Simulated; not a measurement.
# Run report: Si3H8, molecular dynamics (part 1 of 3)

Si3H8, computed with RKS PBE0-D4/STO-3G.

It belongs to a series of runs on one base structure; here: dynamics from the start. Figures and captions count atoms from 1; the log counts them from 0 in places.

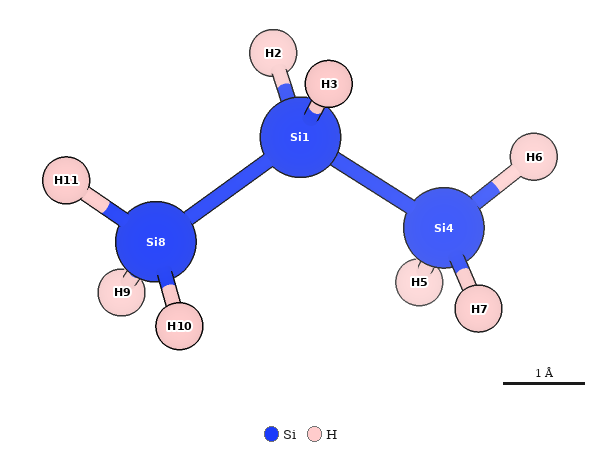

*The starting structure (ball-and-stick view, seen at a tilt; atoms are numbered from 1 in the order of the input).*

Bond lengths as drawn: H–Si 1.44 to 1.45 Å and Si–Si 2.24 Å.

## The input
```yaml
crystal:
  periodic: [false, false, false]
  atoms:
    - { symbol: Si, position_ang: [-0.004461, 0.004101, -0.059571] }
    - { symbol: H, position_ang: [0.113322, -0.092096, 1.377374] }
    - { symbol: H, position_ang: [1.34328, 0.111132, -0.569894] }
    - { symbol: Si, position_ang: [-1.142113, 1.864441, -0.578944] }
    - { symbol: H, position_ang: [-2.496788, 1.802236, -0.082667] }
    - { symbol: H, position_ang: [-0.519488, 3.037917, -0.012947] }
    - { symbol: H, position_ang: [-1.211285, 2.049672, -2.009055] }
    - { symbol: Si, position_ang: [-0.945482, -1.868698, -0.854875] }
    - { symbol: H, position_ang: [-2.272054, -2.050618, -0.315552] }
    - { symbol: H, position_ang: [-1.063105, -1.820729, -2.293329] }
    - { symbol: H, position_ang: [-0.168226, -3.03726, -0.515339] }
basis:
  gaussian: { orbitals: STO-3G }
hamiltonian:
  xc: pbe0
  dispersion: d4
md:
  timestep: 1.0
  n_steps: 250
  ensemble: nvt_langevin
  temperature: 500.0
  initial_velocities: maxwell_boltzmann
  seed: 417739
  friction: 0.005
```

Command:
```bash
dft run input.yaml --threads 1 --pin off --max-ram 2048MiB --backend cpu --events-out ev --progress --plain --runs-dir out
```

## The program's output
```
Engine: dft, x86_64-unknown-linux-gnu
Functional definition: PBE0
  parameter a = 0.25
  parameter kappa = 0.804
  parameter beta = 0.06672455060314922
  exchange = (1 - a)*pbe_x(kappa = kappa, mu = beta*pi^2/3) + a*exact_x
  correlation = pbe_c(beta = beta)
444 factors; integrals over basis functions are off by at most 8.9e-6 eV
mean field evaluation 1: about -23478.9632 eV, gradient 1.7e1 eV
mean field evaluation 2: about -23479.6579 eV, gradient 1.0e1 eV
mean field evaluation 4: about -23480.0539 eV, gradient 3.0e-1 eV
mean field evaluation 8: about -23480.0224 eV, gradient 1.3e-3 eV
mean field -23480.02243771 eV, -862.8749092551 hartree, gradient 3.1e-5 eV, S^2 0.000000; 0 other end points of the search recorded, 0 dependent functions left out
the calculation of the forces begins
reference -23480.02245470 eV, -862.8749098794 hartree; 25, 25 occupied and 10, 10 virtual orbitals, 444 factors
md step     0: t =     0.00 fs  T =   454.5 K  F+E_penalty+E_count = -23480.23231378 eV  E_kin = 0.646300 eV  (18 SCF iters)
these checks for a lower state are left out or cut short: starts, cluster_reference, orbital_swaps, neighbouring_geometries, increment
444 factors; integrals over basis functions are off by at most 8.8e-6 eV
mean field evaluation 16: about -23479.9659 eV, gradient 2.6e-5 eV
mean field -23479.96589368 eV, -862.8728313004 hartree, gradient 2.6e-5 eV, S^2 0.000000; 0 other end points of the search recorded, 0 dependent functions left out
the calculation of the forces begins
reference -23479.96591065 eV, -862.8728319237 hartree; 25, 25 occupied and 10, 10 virtual orbitals, 444 factors
md step     1: t =     1.00 fs  T =   421.9 K  F+E_penalty+E_count = -23480.17599858 eV  E_kin = 0.599947 eV  (19 SCF iters, 3 dispersion substeps)
[... from here on the SCF iterations and repeated set-up lines of each step are left out, up to the last step ...]
md step     2: t =     2.00 fs  T =   346.4 K  F+E_penalty+E_count = -23480.05262085 eV  E_kin = 0.492589 eV  (19 SCF iters, 3 dispersion substeps)
md step     3: t =     3.00 fs  T =   268.5 K  F+E_penalty+E_count = -23479.96585913 eV  E_kin = 0.381831 eV  (18 SCF iters, 3 dispersion substeps)
md step     4: t =     4.00 fs  T =   271.7 K  F+E_penalty+E_count = -23479.97647959 eV  E_kin = 0.386385 eV  (19 SCF iters, 3 dispersion substeps)
md step     5: t =     5.00 fs  T =   296.9 K  F+E_penalty+E_count = -23480.03825606 eV  E_kin = 0.422105 eV  (19 SCF iters, 3 dispersion substeps)
md step     6: t =     6.00 fs  T =   329.3 K  F+E_penalty+E_count = -23480.06526955 eV  E_kin = 0.468274 eV  (19 SCF iters, 3 dispersion substeps)
md step     7: t =     7.00 fs  T =   276.0 K  F+E_penalty+E_count = -23480.00904575 eV  E_kin = 0.392478 eV  (19 SCF iters, 3 dispersion substeps)
md step     8: t =     8.00 fs  T =   219.9 K  F+E_penalty+E_count = -23479.91167173 eV  E_kin = 0.312669 eV  (19 SCF iters, 3 dispersion substeps)
md step     9: t =     9.00 fs  T =   173.1 K  F+E_penalty+E_count = -23479.85185495 eV  E_kin = 0.246059 eV  (19 SCF iters, 3 dispersion substeps)
md step    10: t =    10.00 fs  T =   196.1 K  F+E_penalty+E_count = -23479.88190352 eV  E_kin = 0.278789 eV  (19 SCF iters, 3 dispersion substeps)
md step    11: t =    11.00 fs  T =   264.8 K  F+E_penalty+E_count = -23479.98387820 eV  E_kin = 0.376482 eV  (19 SCF iters, 3 dispersion substeps)
md step    12: t =    12.00 fs  T =   320.0 K  F+E_penalty+E_count = -23480.07074319 eV  E_kin = 0.454935 eV  (19 SCF iters, 3 dispersion substeps)
md step    13: t =    13.00 fs  T =   302.2 K  F+E_penalty+E_count = -23480.06847182 eV  E_kin = 0.429726 eV  (19 SCF iters, 3 dispersion substeps)
md step    14: t =    14.00 fs  T =   260.3 K  F+E_penalty+E_count = -23479.99056190 eV  E_kin = 0.370051 eV  (19 SCF iters, 3 dispersion substeps)
md step    15: t =    15.00 fs  T =   221.1 K  F+E_penalty+E_count = -23479.92359751 eV  E_kin = 0.314436 eV  (19 SCF iters, 3 dispersion substeps)
md step    16: t =    16.00 fs  T =   228.7 K  F+E_penalty+E_count = -23479.94122170 eV  E_kin = 0.325218 eV  (19 SCF iters, 3 dispersion substeps)
md step    17: t =    17.00 fs  T =   293.3 K  F+E_penalty+E_count = -23480.02412248 eV  E_kin = 0.417095 eV  (19 SCF iters, 3 dispersion substeps)
md step    18: t =    18.00 fs  T =   332.7 K  F+E_penalty+E_count = -23480.09023169 eV  E_kin = 0.473057 eV  (19 SCF iters, 3 dispersion substeps)
md step    19: t =    19.00 fs  T =   340.5 K  F+E_penalty+E_count = -23480.08981095 eV  E_kin = 0.484117 eV  (20 SCF iters, 3 dispersion substeps)
md step    20: t =    20.00 fs  T =   301.6 K  F+E_penalty+E_count = -23480.02545080 eV  E_kin = 0.428810 eV  (19 SCF iters, 3 dispersion substeps)
md step    21: t =    21.00 fs  T =   244.4 K  F+E_penalty+E_count = -23479.95253252 eV  E_kin = 0.347522 eV  (19 SCF iters, 3 dispersion substeps)
md step    22: t =    22.00 fs  T =   248.6 K  F+E_penalty+E_count = -23479.94433091 eV  E_kin = 0.353436 eV  (19 SCF iters, 3 dispersion substeps)
md step    23: t =    23.00 fs  T =   280.9 K  F+E_penalty+E_count = -23480.00725649 eV  E_kin = 0.399349 eV  (19 SCF iters, 3 dispersion substeps)
md step    24: t =    24.00 fs  T =   317.6 K  F+E_penalty+E_count = -23480.08064094 eV  E_kin = 0.451610 eV  (19 SCF iters, 3 dispersion substeps)
md step    25: t =    25.00 fs  T =   331.3 K  F+E_penalty+E_count = -23480.09221898 eV  E_kin = 0.471082 eV  (19 SCF iters, 3 dispersion substeps)
md step    26: t =    26.00 fs  T =   303.9 K  F+E_penalty+E_count = -23480.03156820 eV  E_kin = 0.432063 eV  (19 SCF iters, 3 dispersion substeps)
md step    27: t =    27.00 fs  T =   258.1 K  F+E_penalty+E_count = -23479.95717075 eV  E_kin = 0.366997 eV  (19 SCF iters, 3 dispersion substeps)
md step    28: t =    28.00 fs  T =   249.1 K  F+E_penalty+E_count = -23479.94589125 eV  E_kin = 0.354217 eV  (19 SCF iters, 3 dispersion substeps)
md step    29: t =    29.00 fs  T =   281.9 K  F+E_penalty+E_count = -23480.00547569 eV  E_kin = 0.400851 eV  (19 SCF iters, 3 dispersion substeps)
md step    30: t =    30.00 fs  T =   309.0 K  F+E_penalty+E_count = -23480.06527561 eV  E_kin = 0.439371 eV  (19 SCF iters, 3 dispersion substeps)
md step    31: t =    31.00 fs  T =   296.5 K  F+E_penalty+E_count = -23480.06553958 eV  E_kin = 0.421650 eV  (19 SCF iters, 3 dispersion substeps)
md step    32: t =    32.00 fs  T =   252.6 K  F+E_penalty+E_count = -23480.00346960 eV  E_kin = 0.359110 eV  (19 SCF iters, 3 dispersion substeps)
md step    33: t =    33.00 fs  T =   206.9 K  F+E_penalty+E_count = -23479.92690058 eV  E_kin = 0.294200 eV  (19 SCF iters, 3 dispersion substeps)
md step    34: t =    34.00 fs  T =   195.9 K  F+E_penalty+E_count = -23479.89619590 eV  E_kin = 0.278557 eV  (19 SCF iters, 3 dispersion substeps)
md step    35: t =    35.00 fs  T =   229.8 K  F+E_penalty+E_count = -23479.93554010 eV  E_kin = 0.326696 eV  (19 SCF iters, 3 dispersion substeps)
md step    36: t =    36.00 fs  T =   276.3 K  F+E_penalty+E_count = -23480.00671361 eV  E_kin = 0.392857 eV  (19 SCF iters, 3 dispersion substeps)
md step    37: t =    37.00 fs  T =   273.3 K  F+E_penalty+E_count = -23480.03768517 eV  E_kin = 0.388646 eV  (19 SCF iters, 3 dispersion substeps)
md step    38: t =    38.00 fs  T =   252.0 K  F+E_penalty+E_count = -23480.00180940 eV  E_kin = 0.358375 eV  (19 SCF iters, 3 dispersion substeps)
md step    39: t =    39.00 fs  T =   215.1 K  F+E_penalty+E_count = -23479.94120112 eV  E_kin = 0.305907 eV  (19 SCF iters, 3 dispersion substeps)
md step    40: t =    40.00 fs  T =   194.6 K  F+E_penalty+E_count = -23479.90881377 eV  E_kin = 0.276673 eV  (19 SCF iters, 3 dispersion substeps)
md step    41: t =    41.00 fs  T =   204.6 K  F+E_penalty+E_count = -23479.93564962 eV  E_kin = 0.290964 eV  (20 SCF iters, 3 dispersion substeps)
md step    42: t =    42.00 fs  T =   247.7 K  F+E_penalty+E_count = -23480.00242199 eV  E_kin = 0.352226 eV  (19 SCF iters, 3 dispersion substeps)
md step    43: t =    43.00 fs  T =   283.8 K  F+E_penalty+E_count = -23480.04975234 eV  E_kin = 0.403517 eV  (19 SCF iters, 3 dispersion substeps)
md step    44: t =    44.00 fs  T =   290.4 K  F+E_penalty+E_count = -23480.03882862 eV  E_kin = 0.412919 eV  (19 SCF iters, 3 dispersion substeps)
md step    45: t =    45.00 fs  T =   242.9 K  F+E_penalty+E_count = -23479.98157200 eV  E_kin = 0.345378 eV  (19 SCF iters, 3 dispersion substeps)
md step    46: t =    46.00 fs  T =   209.8 K  F+E_penalty+E_count = -23479.93144917 eV  E_kin = 0.298294 eV  (19 SCF iters, 3 dispersion substeps)
md step    47: t =    47.00 fs  T =   200.0 K  F+E_penalty+E_count = -23479.92006854 eV  E_kin = 0.284353 eV  (19 SCF iters, 3 dispersion substeps)
md step    48: t =    48.00 fs  T =   199.4 K  F+E_penalty+E_count = -23479.94904241 eV  E_kin = 0.283480 eV  (18 SCF iters, 3 dispersion substeps)
md step    49: t =    49.00 fs  T =   232.9 K  F+E_penalty+E_count = -23479.99405020 eV  E_kin = 0.331106 eV  (19 SCF iters, 3 dispersion substeps)
md step    50: t =    50.00 fs  T =   255.7 K  F+E_penalty+E_count = -23480.01171749 eV  E_kin = 0.363520 eV  (19 SCF iters, 3 dispersion substeps)
md step    51: t =    51.00 fs  T =   231.5 K  F+E_penalty+E_count = -23479.98487652 eV  E_kin = 0.329222 eV  (19 SCF iters, 3 dispersion substeps)
md step    52: t =    52.00 fs  T =   213.5 K  F+E_penalty+E_count = -23479.94989386 eV  E_kin = 0.303521 eV  (19 SCF iters, 3 dispersion substeps)
md step    53: t =    53.00 fs  T =   200.9 K  F+E_penalty+E_count = -23479.93988540 eV  E_kin = 0.285663 eV  (19 SCF iters, 3 dispersion substeps)
md step    54: t =    54.00 fs  T =   210.1 K  F+E_penalty+E_count = -23479.95701578 eV  E_kin = 0.298714 eV  (19 SCF iters, 3 dispersion substeps)
md step    55: t =    55.00 fs  T =   212.7 K  F+E_penalty+E_count = -23479.98078895 eV  E_kin = 0.302359 eV  (19 SCF iters, 3 dispersion substeps)
md step    56: t =    56.00 fs  T =   216.8 K  F+E_penalty+E_count = -23479.99396453 eV  E_kin = 0.308218 eV  (19 SCF iters, 3 dispersion substeps)
md step    57: t =    57.00 fs  T =   213.7 K  F+E_penalty+E_count = -23479.98437404 eV  E_kin = 0.303846 eV  (19 SCF iters, 3 dispersion substeps)
md step    58: t =    58.00 fs  T =   186.8 K  F+E_penalty+E_count = -23479.95212834 eV  E_kin = 0.265593 eV  (19 SCF iters, 3 dispersion substeps)
md step    59: t =    59.00 fs  T =   177.5 K  F+E_penalty+E_count = -23479.92221559 eV  E_kin = 0.252336 eV  (19 SCF iters, 3 dispersion substeps)
md step    60: t =    60.00 fs  T =   174.6 K  F+E_penalty+E_count = -23479.91410733 eV  E_kin = 0.248320 eV  (19 SCF iters, 3 dispersion substeps)
md step    61: t =    61.00 fs  T =   192.6 K  F+E_penalty+E_count = -23479.93067828 eV  E_kin = 0.273907 eV  (19 SCF iters, 3 dispersion substeps)
md step    62: t =    62.00 fs  T =   195.3 K  F+E_penalty+E_count = -23479.94892724 eV  E_kin = 0.277671 eV  (19 SCF iters, 3 dispersion substeps)
md step    63: t =    63.00 fs  T =   191.1 K  F+E_penalty+E_count = -23479.94898732 eV  E_kin = 0.271763 eV  (20 SCF iters, 3 dispersion substeps)
md step    64: t =    64.00 fs  T =   169.7 K  F+E_penalty+E_count = -23479.93068462 eV  E_kin = 0.241327 eV  (19 SCF iters, 3 dispersion substeps)
md step    65: t =    65.00 fs  T =   155.1 K  F+E_penalty+E_count = -23479.91051480 eV  E_kin = 0.220469 eV  (19 SCF iters, 3 dispersion substeps)
md step    66: t =    66.00 fs  T =   150.5 K  F+E_penalty+E_count = -23479.90504553 eV  E_kin = 0.213930 eV  (19 SCF iters, 3 dispersion substeps)
md step    67: t =    67.00 fs  T =   172.4 K  F+E_penalty+E_count = -23479.92152219 eV  E_kin = 0.245091 eV  (19 SCF iters, 3 dispersion substeps)
md step    68: t =    68.00 fs  T =   201.9 K  F+E_penalty+E_count = -23479.95341183 eV  E_kin = 0.287069 eV  (19 SCF iters, 3 dispersion substeps)
md step    69: t =    69.00 fs  T =   217.4 K  F+E_penalty+E_count = -23479.97284065 eV  E_kin = 0.309151 eV  (19 SCF iters, 3 dispersion substeps)
md step    70: t =    70.00 fs  T =   230.6 K  F+E_penalty+E_count = -23479.96317219 eV  E_kin = 0.327940 eV  (19 SCF iters, 3 dispersion substeps)
md step    71: t =    71.00 fs  T =   197.0 K  F+E_penalty+E_count = -23479.93081992 eV  E_kin = 0.280066 eV  (19 SCF iters, 3 dispersion substeps)
md step    72: t =    72.00 fs  T =   181.3 K  F+E_penalty+E_count = -23479.90496460 eV  E_kin = 0.257737 eV  (19 SCF iters, 3 dispersion substeps)
md step    73: t =    73.00 fs  T =   205.1 K  F+E_penalty+E_count = -23479.90640582 eV  E_kin = 0.291613 eV  (19 SCF iters, 3 dispersion substeps)
md step    74: t =    74.00 fs  T =   219.0 K  F+E_penalty+E_count = -23479.93782575 eV  E_kin = 0.311427 eV  (19 SCF iters, 3 dispersion substeps)
md step    75: t =    75.00 fs  T =   230.1 K  F+E_penalty+E_count = -23479.96669877 eV  E_kin = 0.327157 eV  (19 SCF iters, 3 dispersion substeps)
md step    76: t =    76.00 fs  T =   248.5 K  F+E_penalty+E_count = -23479.96756672 eV  E_kin = 0.353349 eV  (19 SCF iters, 3 dispersion substeps)
md step    77: t =    77.00 fs  T =   245.1 K  F+E_penalty+E_count = -23479.94963735 eV  E_kin = 0.348513 eV  (19 SCF iters, 3 dispersion substeps)
md step    78: t =    78.00 fs  T =   224.3 K  F+E_penalty+E_count = -23479.93081755 eV  E_kin = 0.318936 eV  (19 SCF iters, 3 dispersion substeps)
md step    79: t =    79.00 fs  T =   227.5 K  F+E_penalty+E_count = -23479.93216882 eV  E_kin = 0.323531 eV  (19 SCF iters, 3 dispersion substeps)
md step    80: t =    80.00 fs  T =   220.3 K  F+E_penalty+E_count = -23479.95593314 eV  E_kin = 0.313212 eV  (19 SCF iters, 3 dispersion substeps)
md step    81: t =    81.00 fs  T =   243.3 K  F+E_penalty+E_count = -23479.98442296 eV  E_kin = 0.346009 eV  (19 SCF iters, 3 dispersion substeps)
md step    82: t =    82.00 fs  T =   259.2 K  F+E_penalty+E_count = -23480.00196328 eV  E_kin = 0.368580 eV  (19 SCF iters, 3 dispersion substeps)
md step    83: t =    83.00 fs  T =   257.2 K  F+E_penalty+E_count = -23479.99414333 eV  E_kin = 0.365668 eV  (19 SCF iters, 3 dispersion substeps)
md step    84: t =    84.00 fs  T =   231.6 K  F+E_penalty+E_count = -23479.95816310 eV  E_kin = 0.329360 eV  (19 SCF iters, 3 dispersion substeps)
md step    85: t =    85.00 fs  T =   199.3 K  F+E_penalty+E_count = -23479.91849407 eV  E_kin = 0.283348 eV  (20 SCF iters, 3 dispersion substeps)
md step    86: t =    86.00 fs  T =   194.6 K  F+E_penalty+E_count = -23479.90580950 eV  E_kin = 0.276664 eV  (19 SCF iters, 3 dispersion substeps)
md step    87: t =    87.00 fs  T =   197.8 K  F+E_penalty+E_count = -23479.91366493 eV  E_kin = 0.281194 eV  (19 SCF iters, 3 dispersion substeps)
md step    88: t =    88.00 fs  T =   191.9 K  F+E_penalty+E_count = -23479.91379286 eV  E_kin = 0.272888 eV  (19 SCF iters, 3 dispersion substeps)
md step    89: t =    89.00 fs  T =   171.7 K  F+E_penalty+E_count = -23479.89490764 eV  E_kin = 0.244073 eV  (19 SCF iters, 3 dispersion substeps)
md step    90: t =    90.00 fs  T =   154.2 K  F+E_penalty+E_count = -23479.86979991 eV  E_kin = 0.219254 eV  (19 SCF iters, 3 dispersion substeps)
md step    91: t =    91.00 fs  T =   160.6 K  F+E_penalty+E_count = -23479.86232317 eV  E_kin = 0.228372 eV  (19 SCF iters, 3 dispersion substeps)
md step    92: t =    92.00 fs  T =   176.7 K  F+E_penalty+E_count = -23479.88217011 eV  E_kin = 0.251194 eV  (19 SCF iters, 3 dispersion substeps)
md step    93: t =    93.00 fs  T =   206.6 K  F+E_penalty+E_count = -23479.92383901 eV  E_kin = 0.293807 eV  (19 SCF iters, 3 dispersion substeps)
md step    94: t =    94.00 fs  T =   253.3 K  F+E_penalty+E_count = -23479.96916286 eV  E_kin = 0.360191 eV  (19 SCF iters, 3 dispersion substeps)
md step    95: t =    95.00 fs  T =   258.7 K  F+E_penalty+E_count = -23479.99358102 eV  E_kin = 0.367840 eV  (19 SCF iters, 3 dispersion substeps)
md step    96: t =    96.00 fs  T =   272.9 K  F+E_penalty+E_count = -23479.99630428 eV  E_kin = 0.387995 eV  (19 SCF iters, 3 dispersion substeps)
md step    97: t =    97.00 fs  T =   261.0 K  F+E_penalty+E_count = -23479.98910911 eV  E_kin = 0.371087 eV  (19 SCF iters, 3 dispersion substeps)
md step    98: t =    98.00 fs  T =   251.6 K  F+E_penalty+E_count = -23479.98940783 eV  E_kin = 0.357719 eV  (19 SCF iters, 3 dispersion substeps)
md step    99: t =    99.00 fs  T =   243.5 K  F+E_penalty+E_count = -23479.99444833 eV  E_kin = 0.346219 eV  (19 SCF iters, 3 dispersion substeps)
md step   100: t =   100.00 fs  T =   231.6 K  F+E_penalty+E_count = -23479.97928879 eV  E_kin = 0.329251 eV  (19 SCF iters, 3 dispersion substeps)
md step   101: t =   101.00 fs  T =   216.4 K  F+E_penalty+E_count = -23479.94408702 eV  E_kin = 0.307743 eV  (19 SCF iters, 3 dispersion substeps)
md step   102: t =   102.00 fs  T =   196.4 K  F+E_penalty+E_count = -23479.90300142 eV  E_kin = 0.279285 eV  (19 SCF iters, 3 dispersion substeps)
md step   103: t =   103.00 fs  T =   166.2 K  F+E_penalty+E_count = -23479.87780707 eV  E_kin = 0.236299 eV  (19 SCF iters, 3 dispersion substeps)
md step   104: t =   104.00 fs  T =   185.2 K  F+E_penalty+E_count = -23479.88830844 eV  E_kin = 0.263385 eV  (19 SCF iters, 3 dispersion substeps)
md step   105: t =   105.00 fs  T =   212.6 K  F+E_penalty+E_count = -23479.91610243 eV  E_kin = 0.302347 eV  (19 SCF iters, 3 dispersion substeps)
md step   106: t =   106.00 fs  T =   228.3 K  F+E_penalty+E_count = -23479.93283314 eV  E_kin = 0.324602 eV  (19 SCF iters, 3 dispersion substeps)
```

Run time: the PBE0-D4/STO-3G dynamics run behind this (11 atoms in its input) took 9 min on one thread of Intel Xeon Platinum 8488C (Sapphire Rapids), with a peak memory of 0.12 GiB. The host was shared, and the program was a development build.
